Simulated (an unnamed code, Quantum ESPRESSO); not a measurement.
# Screening and band shifts of bismuthene, 1 layer, part 4 of 5

Aim: how bismuthene, 1 layer screens a field along its normal, and what the field does to its bands.

Quantum ESPRESSO 7.5; plane-wave DFT, PBE, GBRV ultrasoft pseudopotentials; geometry and cross-check by the unnamed code with PAW datasets.

So far. Step 6 (SCF with pw.x: field 0.1 V/Å): The dipole goes from 0.0000 to 0.0431 e Å, 0.4305 e Å per V/Å. Step 7 (Potential by pp.x): The slope in the vacuum is 0.100 eV/Å for an applied 0.10 V/Å, as it should be.

### 8. Ground state: field 0.2 V/Å

Contents of f2.in:

```
&control
  prefix = 'f2'
  outdir = './out'
  pseudo_dir = './pseudo'
  calculation = 'scf'
  tprnfor = .true.
  tefield = .true.
  dipfield = .true.
/
&system
  ibrav = 0
  nat = 2
  ntyp = 1
  ecutwfc = 40
  ecutrho = 200
  occupations = 'smearing'
  smearing = 'fd'
  degauss = 0.004
  edir = 3
  emaxpos = 0.97
  eopreg = 0.04
  eamp = 0.00388938
/
&electrons
  conv_thr = 1e-09
  mixing_beta = 0.4
  electron_maxstep = 120
  mixing_mode = 'plain'
  startingpot = 'file'
/
ATOMIC_SPECIES
  Bi  208.9804  bi_pbe_v1.uspp.F.UPF
CELL_PARAMETERS angstrom
  4.34877137279949 -0.00000000000000 0.00000000000000
  -2.17438568639975 3.76614648409489 -0.00000000000000
  0.00000000000000 0.00000000000000 18.74000000000000
ATOMIC_POSITIONS crystal
  Bi  0.666666666667 0.333333333333 0.454114182466
  Bi  0.333333333333 0.666666666667 0.545885817534
K_POINTS automatic
  6 6 1 0 0 0
```

On the command line:

```
$ cp -r out/f0.save out/f2.save
$ OMP_NUM_THREADS=1 mpirun -n 4 pw.x -nk 2 -in f2.in > f2.out
```

The log of the run:

```text
[banner, memory and clock lines left out]
Program PWSCF v.7.5 starts
[...]
number of electrons       =        30.00
     number of Kohn-Sham states=           19
     kinetic-energy cutoff     =      40.0000  Ry
     charge density cutoff     =     200.0000  Ry
[...]
number of k points=    20  Fermi-Dirac smearing, width (Ry)=  0.0040
[...]
Dense  grid:    98949 G-vectors     FFT dimensions: (  40,  40, 160)
[...]
The initial density is read from file :
[...]
negative rho (up, down):  8.801E-02 0.000E+00
[...]
Starting wfcs are   18 randomized atomic wfcs +    1 random wfcs
[...]
negative rho (up, down):  8.800E-02 0.000E+00
[...]
estimated scf accuracy    <       0.04600189 Ry
[...]
negative rho (up, down):  8.799E-02 0.000E+00
[...]
estimated scf accuracy    <       0.37808092 Ry
[...]
negative rho (up, down):  8.800E-02 0.000E+00
[...]
estimated scf accuracy    <       0.00014840 Ry
[...]
negative rho (up, down):  8.801E-02 0.000E+00
[...]
estimated scf accuracy    <       0.00002329 Ry
[...]
negative rho (up, down):  8.801E-02 0.000E+00
[...]
estimated scf accuracy    <       0.00000125 Ry
[...]
negative rho (up, down):  8.800E-02 0.000E+00
[...]
estimated scf accuracy    <       0.00000018 Ry
[...]
negative rho (up, down):  8.800E-02 0.000E+00
[...]
estimated scf accuracy    <       0.00000001 Ry
[...]
negative rho (up, down):  8.800E-02 0.000E+00
[...]
estimated scf accuracy    <          8.3E-09 Ry
[...]
negative rho (up, down):  8.800E-02 0.000E+00
[...]
Computed dipole along edir(3) :
        Dipole                0.1630 Ry au,          0.4143 Debye
        Dipole field          0.0010 Ry au,
        E field amplitude [Ha a.u.]:  3.8894E-03
        Potential amp.        0.1972 Ry
        Total length         33.9969 bohr
[...]
the Fermi energy is    -0.7005 ev
!    total energy              =    -370.52797244 Ry
     estimated scf accuracy    <          8.0E-10 Ry
     smearing contrib. (-TS)   =      -0.00002313 Ry
     internal energy E=F+TS    =    -370.52794932 Ry
[...]
one-electron contribution =    -873.80313978 Ry
     hartree contribution      =     443.51821706 Ry
     xc contribution           =    -129.18134782 Ry
     ewald contribution        =     188.93942804 Ry
     electric field correction =      -0.00110682 Ry
     convergence has been achieved in   9 iterations
     negative rho (up, down):  8.800E-02 0.000E+00
[...]
Total force =     0.000544     Total SCF correction =     0.000186
[...]
```

Read from the output:

| Property | Result |
| --- | --- |
| free energy | -5041.2899 eV |
| energy at zero smearing | -5041.2897 eV |
| Fermi energy | -0.7005 eV |
| dipole along the normal | 0.08625 e·Å |
| valence top, on the run's zero | -0.9975 eV |
| conduction bottom, on the run's zero | -0.4414 eV |
| gap by band count | 0.5560 eV |

The dipole goes from 0.0000 to 0.0863 e Å, 0.4312 e Å per V/Å.

### 9. Potential by pp.x

Contents of f2.pot.in:

```
&inputpp
  prefix = 'f2'
  outdir = './out'
  filplot = 'f2.pot.dat'
  plot_num = 11
/
```

On the command line:

```
$ OMP_NUM_THREADS=1 mpirun -n 4 pp.x -in f2.pot.in > f2.pot.out
```

Numbers from this step:

```
slope of the potential above                                          : 0.2001 eV/Å
upper vacuum line continued to the top atoms, over the valence top    : 3.892 eV
slope of the potential below                                          : 0.1997 eV/Å
lower vacuum line continued to the bottom atoms, over the valence top : 4.500 eV
```

The slope in the vacuum is 0.200 eV/Å for an applied 0.20 V/Å, as it should be.

### 10. Band structure: field 0.2 V/Å

Contents of f2.bands.in:

```
&control
  prefix = 'f2.bands'
  outdir = './out'
  pseudo_dir = './pseudo'
  calculation = 'bands'
  tefield = .true.
  dipfield = .true.
/
&system
  ibrav = 0
  nat = 2
  ntyp = 1
  ecutwfc = 40
  ecutrho = 200
  occupations = 'smearing'
  smearing = 'fd'
  degauss = 0.004
  edir = 3
  emaxpos = 0.97
  eopreg = 0.04
  eamp = 0.00388938
  nbnd = 21
/
&electrons
  conv_thr = 1e-07
  mixing_beta = 0.4
  electron_maxstep = 120
  mixing_mode = 'local-TF'
/
ATOMIC_SPECIES
  Bi  208.9804  bi_pbe_v1.uspp.F.UPF
CELL_PARAMETERS angstrom
  4.34877137279949 -0.00000000000000 0.00000000000000
  -2.17438568639975 3.76614648409489 -0.00000000000000
  0.00000000000000 0.00000000000000 18.74000000000000
ATOMIC_POSITIONS crystal
  Bi  0.666666666667 0.333333333333 0.454114182466
  Bi  0.333333333333 0.666666666667 0.545885817534
K_POINTS crystal_b
4
  0.0000000000 0.0000000000 0.0000000000 14
  0.5000000000 0.0000000000 0.0000000000 14
  0.3333333333 0.3333333333 0.0000000000 14
  0.0000000000 0.0000000000 0.0000000000 1
```

On the command line:

```
$ cp -r out/f2.save out/f2.bands.save
$ cp out/f2.xml out/f2.bands.xml
$ OMP_NUM_THREADS=1 mpirun -n 4 pw.x -nk 4 -in f2.bands.in > f2.bands.out
```

The log of the run:

```text
[banner, memory and clock lines left out]
Program PWSCF v.7.5 starts
[citation notice left out]

[...]
bravais-lattice index     =            0
     lattice parameter (alat)  =       8.2180  a.u.
     unit-cell volume          =    2071.2378 (a.u.)^3
     number of atoms/cell      =            2
     number of atomic types    =            1
     number of electrons       =        30.00
     number of Kohn-Sham states=           21
     kinetic-energy cutoff     =      40.0000  Ry
     charge density cutoff     =     200.0000  Ry
     Exchange-correlation= SLA  PW   PBE  PBE
                           (   1   4   3   4   0   0   0)

[...]
PseudoPot. # 1 for Bi read from file:
     ./pseudo/bi_pbe_v1.uspp.F.UPF
     Pseudo is Ultrasoft + core correction, Zval = 15.0
     Generated by new atomic code, or converted to UPF format
     Using radial grid of  899 points,  6 beta functions with:
                l(1) =   0
                l(2) =   0
                l(3) =   1
                l(4) =   1
                l(5) =   2
                l(6) =   2
     Q(r) pseudized with  6 coefficients,  rinner =    1.000   1.000   1.000
                                                       1.000   1.000

     atomic species   valence    mass     pseudopotential
     Bi               15.00   208.98040     Bi( 1.00)

     No symmetry found

[...]
number of k points=    43  Fermi-Dirac smearing, width (Ry)=  0.0040
[...]
Dense  grid:    98949 G-vectors     FFT dimensions: (  40,  40, 160)

     Smooth grid:    70907 G-vectors     FFT dimensions: (  36,  36, 144)

     Check: negative core charge=   -0.000006

     The potential is recalculated from file :
     ./out/f2.bands.save/charge-density

     negative rho (up, down):  8.800E-02 0.000E+00

     Adding external electric field

     Computed dipole along edir(3) :
        Dipole                0.1630 Ry au,          0.4143 Debye
        Dipole field          0.0010 Ry au,

        E field amplitude [Ha a.u.]:  3.8894E-03
        Potential amp.        0.1972 Ry
        Total length         33.9969 bohr

     Starting wfcs are   18 randomized atomic wfcs +    3 random wfcs

     Band Structure Calculation
     Davidson diagonalization with overlap

     ethr =  3.33E-10,  avg # of iterations = 42.2

     End of band structure calculation

          k = 0.0000 0.0000 0.0000 (  8885 PWs)   bands (ev):

   -23.5739 -23.5739 -23.4483 -23.4483 -23.4254 -23.2740 -23.2740 -23.2579
   -23.1625 -23.1625 -13.2985  -9.3932  -1.7190  -0.9977  -0.9977  -0.4416
     1.5718   1.5718   2.1043   3.0409   3.3024

          k = 0.0357 0.0206 0.0000 (  8873 PWs)   bands (ev):

   -23.5737 -23.5728 -23.4482 -23.4476 -23.4250 -23.2744 -23.2740 -23.2581
   -23.1638 -23.1625 -13.2871  -9.3976  -1.7156  -1.2396  -1.0269  -0.2125
     1.4993   1.5980   2.1245   3.0570   3.3429

[...]
```

This step gave:

* valence top, on the run's zero: -0.9977 eV
* conduction bottom, on the run's zero: -0.4416 eV
* gap by band count: 0.5561 eV

Band numbers count within the set of bands kept for display. The electronic bands at the labelled points (eV, zero at the highest filled level of the SCF mesh; v1 is the highest filled band, c1 the lowest empty one):

| point | v3 | v2 | v1 | c1 | c2 | c3 | c4 |
| --- | --- | --- | --- | --- | --- | --- | --- |
| Γ | -0.72 | 0.00 | 0.00 | 0.56 | 2.57 | 2.57 | 3.10 |
| M | -3.02 | -1.62 | -1.41 | 1.40 | 2.24 | 3.23 | 4.84 |
| K | -3.13 | -1.94 | -1.93 | 1.44 | 3.05 | 3.07 | 6.01 |
| Γ | -0.72 | 0.00 | 0.00 | 0.56 | 2.57 | 2.57 | 3.10 |

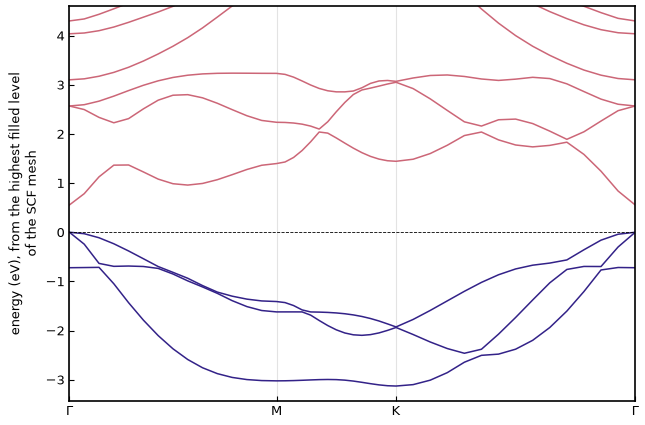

Electronic bands along the path; lines of filled and empty bands in two colours.

Upper empty bands that drop with the field can be states of the vacuum, held by the sawtooth; they depend on the cell's width.

Along this path the valence top lies at Γ and the conduction bottom at Γ.

### 11. Ground state: field 0.3 V/Å

f3.in, as its differences from the input of step 8:

```diff
@@ -1,3 +1,3 @@
 &control
-  prefix = 'f2'
+  prefix = 'f3'
   outdir = './out'
@@ -21,3 +21,3 @@
   eopreg = 0.04
-  eamp = 0.00388938
+  eamp = 0.00583407
 /
```

On the command line:

```
$ cp -r out/f0.save out/f3.save
$ OMP_NUM_THREADS=1 mpirun -n 4 pw.x -nk 2 -in f3.in > f3.out
```

The log of the run:

```text
[banner, memory and clock lines left out]
Program PWSCF v.7.5 starts
[...]
number of electrons       =        30.00
     number of Kohn-Sham states=           19
     kinetic-energy cutoff     =      40.0000  Ry
     charge density cutoff     =     200.0000  Ry
[...]
number of k points=    20  Fermi-Dirac smearing, width (Ry)=  0.0040
[...]
Dense  grid:    98949 G-vectors     FFT dimensions: (  40,  40, 160)
[...]
The initial density is read from file :
[...]
negative rho (up, down):  8.801E-02 0.000E+00
[...]
Starting wfcs are   18 randomized atomic wfcs +    1 random wfcs
[...]
negative rho (up, down):  8.792E-02 0.000E+00
[...]
estimated scf accuracy    <       0.10340833 Ry
[...]
negative rho (up, down):  8.789E-02 0.000E+00
[...]
estimated scf accuracy    <       0.81737919 Ry
[...]
negative rho (up, down):  8.792E-02 0.000E+00
[...]
estimated scf accuracy    <       0.00056744 Ry
[...]
negative rho (up, down):  8.796E-02 0.000E+00
[...]
estimated scf accuracy    <       0.00004462 Ry
[...]
negative rho (up, down):  8.798E-02 0.000E+00
[...]
estimated scf accuracy    <       0.00000792 Ry
[...]
negative rho (up, down):  8.798E-02 0.000E+00
[...]
estimated scf accuracy    <       0.00000150 Ry
[...]
negative rho (up, down):  8.798E-02 0.000E+00
[...]
estimated scf accuracy    <       0.00000006 Ry
[...]
negative rho (up, down):  8.798E-02 0.000E+00
[...]
estimated scf accuracy    <          5.9E-09 Ry
[...]
negative rho (up, down):  8.797E-02 0.000E+00
[...]
estimated scf accuracy    <          1.9E-09 Ry
[...]
negative rho (up, down):  8.797E-02 0.000E+00
[...]
Computed dipole along edir(3) :
        Dipole                0.2450 Ry au,          0.6228 Debye
        Dipole field          0.0015 Ry au,
        E field amplitude [Ha a.u.]:  5.8341E-03
        Potential amp.        0.2956 Ry
        Total length         33.9969 bohr
[...]
the Fermi energy is    -0.6920 ev
!    total energy              =    -370.52876597 Ry
     estimated scf accuracy    <          2.9E-10 Ry
     smearing contrib. (-TS)   =      -0.00002315 Ry
     internal energy E=F+TS    =    -370.52874282 Ry
[...]
one-electron contribution =    -873.79133087 Ry
     hartree contribution      =     443.50672985 Ry
     xc contribution           =    -129.18107504 Ry
     ewald contribution        =     188.93942804 Ry
     electric field correction =      -0.00249482 Ry
     convergence has been achieved in  10 iterations
     negative rho (up, down):  8.797E-02 0.000E+00
[...]
Total force =     0.000694     Total SCF correction =     0.000144
[...]
```

This step gave:

```
free energy                          : -5041.3007 eV
energy at zero smearing              : -5041.3005 eV
Fermi energy                         : -0.692 eV
dipole along the normal              : 0.1297 e·Å
valence top, on the run's zero       : -0.9889 eV
conduction bottom, on the run's zero : -0.4330 eV
gap by band count                    : 0.5559 eV
```

The dipole goes from 0.0000 to 0.1297 e Å, 0.4321 e Å per V/Å.

### 12. Potential by pp.x

Contents of f3.pot.in:

```
&inputpp
  prefix = 'f3'
  outdir = './out'
  filplot = 'f3.pot.dat'
  plot_num = 11
/
```

On the command line:

```
$ OMP_NUM_THREADS=1 mpirun -n 4 pp.x -in f3.pot.in > f3.pot.out
```

Read from the output:

```
slope of the potential above                                          : 0.3001 eV/Å
upper vacuum line continued to the top atoms, over the valence top    : 3.746 eV
slope of the potential below                                          : 0.2996 eV/Å
lower vacuum line continued to the bottom atoms, over the valence top : 4.661 eV
```

The slope in the vacuum is 0.300 eV/Å for an applied 0.30 V/Å, as it should be.

Each curve counts from the valence top of its own run.

The potential energy (potential at 0 V/Å) oscillates, so the rows of the table below give means over windows of 2.5 Å about each position, cut where the curve ends. Its maxima inside the range that stand out by 2 % of the span (Å: eV): 9.4: -4.12. Its minima: 8.6: -11.5, 10.2: -11.5.

The runs together. Potential energy against z; means over each step:

| z (Å) | potential at 0 V/Å (eV) | potential at 0.1 V/Å (eV) | potential at 0.2 V/Å (eV) | potential at 0.3 V/Å (eV) |
| --- | --- | --- | --- | --- |
| 0.0 | 4.19 | 3.58 | 2.98 | 2.38 |
| 2.5 | 4.19 | 3.74 | 3.30 | 2.86 |
| 5.0 | 4.17 | 3.97 | 3.77 | 3.58 |
| 7.5 | -1.66 | -1.68 | -1.70 | -1.72 |
| 10.0 | -6.69 | -6.69 | -6.69 | -6.69 |
| 12.5 | 3.74 | 3.83 | 3.92 | 4.02 |
| 15.0 | 4.19 | 4.52 | 4.85 | 5.18 |
| 17.5 | 4.19 | 4.68 | 5.18 | 5.67 |

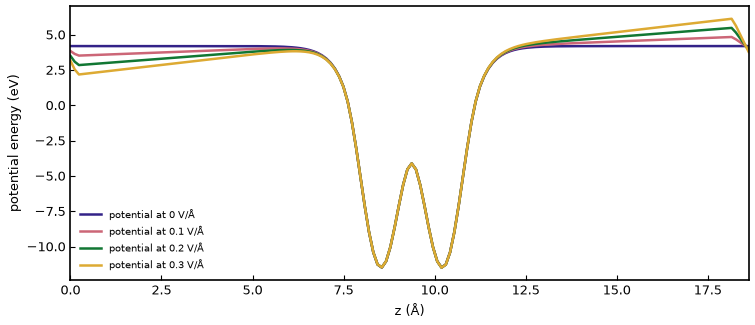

Potential energy, plotted against z.

### 13. Band structure: field 0.3 V/Å

f3.bands.in, as its differences from the input of step 10:

```diff
@@ -1,3 +1,3 @@
 &control
-  prefix = 'f2.bands'
+  prefix = 'f3.bands'
   outdir = './out'
@@ -20,3 +20,3 @@
   eopreg = 0.04
-  eamp = 0.00388938
+  eamp = 0.00583407
   nbnd = 21
```

On the command line:

```
$ cp -r out/f3.save out/f3.bands.save
$ cp out/f3.xml out/f3.bands.xml
$ OMP_NUM_THREADS=1 mpirun -n 4 pw.x -nk 4 -in f3.bands.in > f3.bands.out
```

The log of the run:

```text
[banner, memory and clock lines left out]
Program PWSCF v.7.5 starts
[citation notice left out]

[...]
bravais-lattice index     =            0
     lattice parameter (alat)  =       8.2180  a.u.
     unit-cell volume          =    2071.2378 (a.u.)^3
     number of atoms/cell      =            2
     number of atomic types    =            1
     number of electrons       =        30.00
     number of Kohn-Sham states=           21
     kinetic-energy cutoff     =      40.0000  Ry
     charge density cutoff     =     200.0000  Ry
     Exchange-correlation= SLA  PW   PBE  PBE
                           (   1   4   3   4   0   0   0)

[...]
PseudoPot. # 1 for Bi read from file:
     ./pseudo/bi_pbe_v1.uspp.F.UPF
     Pseudo is Ultrasoft + core correction, Zval = 15.0
     Generated by new atomic code, or converted to UPF format
     Using radial grid of  899 points,  6 beta functions with:
                l(1) =   0
                l(2) =   0
                l(3) =   1
                l(4) =   1
                l(5) =   2
                l(6) =   2
     Q(r) pseudized with  6 coefficients,  rinner =    1.000   1.000   1.000
                                                       1.000   1.000

     atomic species   valence    mass     pseudopotential
     Bi               15.00   208.98040     Bi( 1.00)

     No symmetry found

[...]
number of k points=    43  Fermi-Dirac smearing, width (Ry)=  0.0040
[...]
Dense  grid:    98949 G-vectors     FFT dimensions: (  40,  40, 160)

     Smooth grid:    70907 G-vectors     FFT dimensions: (  36,  36, 144)

     Check: negative core charge=   -0.000006

     The potential is recalculated from file :
     ./out/f3.bands.save/charge-density

     negative rho (up, down):  8.797E-02 0.000E+00

     Adding external electric field

     Computed dipole along edir(3) :
        Dipole                0.2450 Ry au,          0.6228 Debye
        Dipole field          0.0015 Ry au,

        E field amplitude [Ha a.u.]:  5.8341E-03
        Potential amp.        0.2956 Ry
        Total length         33.9969 bohr

     Starting wfcs are   18 randomized atomic wfcs +    3 random wfcs

     Band Structure Calculation
     Davidson diagonalization with overlap

     ethr =  3.33E-10,  avg # of iterations = 39.5

     End of band structure calculation

          k = 0.0000 0.0000 0.0000 (  8885 PWs)   bands (ev):

   -23.5657 -23.5657 -23.4403 -23.4403 -23.4176 -23.2650 -23.2650 -23.2489
   -23.1538 -23.1538 -13.2898  -9.3844  -1.7127  -0.9890  -0.9890  -0.4331
     1.5806   1.5806   1.7621   2.8884   3.4317

          k = 0.0357 0.0206 0.0000 (  8873 PWs)   bands (ev):

   -23.5655 -23.5646 -23.4403 -23.4397 -23.4173 -23.2654 -23.2651 -23.2491
   -23.1551 -23.1539 -13.2785  -9.3888  -1.7096  -1.2302  -1.0182  -0.2046
     1.5046   1.6068   1.7845   2.9102   3.4687

[...]
```

Numbers from this step:

```
valence top, on the run's zero       : -0.9890 eV
conduction bottom, on the run's zero : -0.4331 eV
```

Band numbers count within the set of bands kept for display. The electronic bands at the labelled points (eV, zero at the highest filled level of the SCF mesh; v1 is the highest filled band, c1 the lowest empty one):

| point | v3 | v2 | v1 | c1 | c2 | c3 | c4 |
| --- | --- | --- | --- | --- | --- | --- | --- |
| Γ | -0.72 | 0.00 | 0.00 | 0.56 | 2.57 | 2.57 | 2.75 |
| M | -3.02 | -1.62 | -1.41 | 1.40 | 2.24 | 3.23 | 4.79 |
| K | -3.13 | -1.94 | -1.92 | 1.44 | 3.05 | 3.07 | 5.89 |
| Γ | -0.72 | 0.00 | 0.00 | 0.56 | 2.57 | 2.57 | 2.75 |

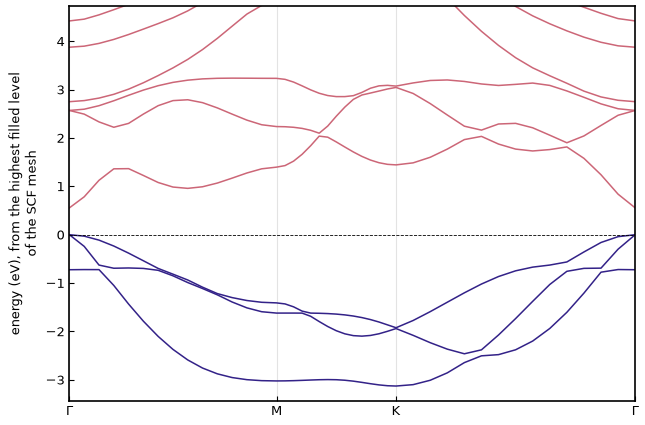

Electronic bands along the path; lines of filled and empty bands in two colours.

Upper empty bands that drop with the field can be states of the vacuum, held by the sawtooth; they depend on the cell's width.

Along this path the valence top lies at Γ and the conduction bottom at Γ.

### 14. Density by pp.x

The density shows how far the electrons spill into the vacuum.

Contents of f0.rho.in:

```
&inputpp
  prefix = 'f0'
  outdir = './out'
  filplot = 'f0.rho.dat'
  plot_num = 0
/
```

On the command line:

```
$ OMP_NUM_THREADS=1 mpirun -n 4 pp.x -in f0.rho.in > f0.rho.out
```

The log of the run:

```text
[banner, memory and clock lines left out]
Program POST-PROC v.7.5 starts

          URL

     ./out/f0.save/

     IMPORTANT: XC functional enforced from input :
     Exchange-correlation= PBE
                           (   1   4   3   4   0   0   0)
     Any further DFT definition will be discarded
     Please, verify this is what you really want

     Check: negative core charge=   -0.000006

     negative rho (up, down):  8.801E-02 0.000E+00

     Adding external electric field

     Computed dipole along edir(3) :
        Dipole                0.0000 Ry au,          0.0001 Debye
        Dipole field          0.0000 Ry au,

        Potential amp.       -0.0000 Ry
        Total length         33.9969 bohr

     Calling punch_plot, plot_num =   0
     Writing data to file  f0.rho.dat
     Message from routine chdens:
     namelist plot not found or invalid, exiting
```

Numbers from this step:

```
electrons by integration : 30.00 e
```

Mean over planes. The valence density, planar mean by z:

| z (Å) | valence density, planar mean (e/Å³) |
| --- | --- |
| 4 | 2.0e-5 |
| 6 | 0.00233 |
| 8 | 0.422 |
| 10 | 0.681 |
| 12 | 0.0150 |
| 14 | 1.1e-4 |
| 16 | 0 |

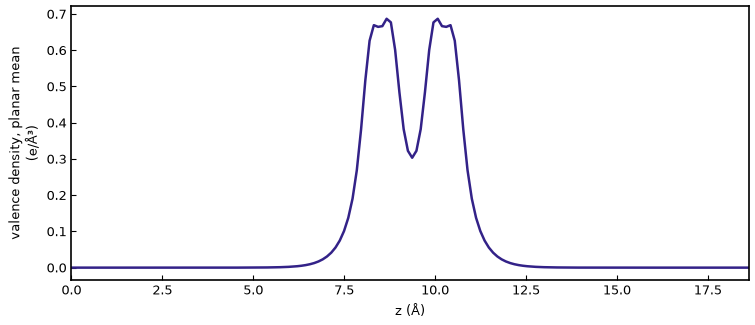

Valence density, planar mean, plotted against z.

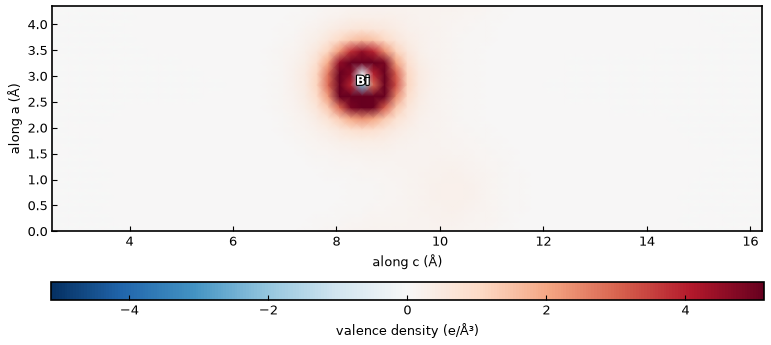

Valence density in the ca plane at fractional y = 0.333, with atoms of Bi within 0.2 Å of it. It is the smooth field of the valence electrons, not physical close to the nuclei. The far vacuum is left out of the map.

The density integrates to 30.000 electrons, as the 30 of the input ask.

### 15. Density by pp.x

Contents of f2.rho.in:

```
&inputpp
  prefix = 'f2'
  outdir = './out'
  filplot = 'f2.rho.dat'
  plot_num = 0
/
```

On the command line:

```
$ OMP_NUM_THREADS=1 mpirun -n 4 pp.x -in f2.rho.in > f2.rho.out
```

(Continued in part 5 of 5.)

[Logs are printed without paths, hosts, clocks, repeated set-up lines and the standing remarks that a program may print on its own settings, such as how far it seeks lower states.]

[Hosts, paths, dates, database ids (printed as entryN), source tags and the programs' standing remarks are cut or masked in the printed files.]

[Maps of the electrostatic potential energy from the unnamed code leave out the sawtooth potential of an applied field or a dipole correction, so their vacuum need not be flat; planar profiles and work functions include it.]
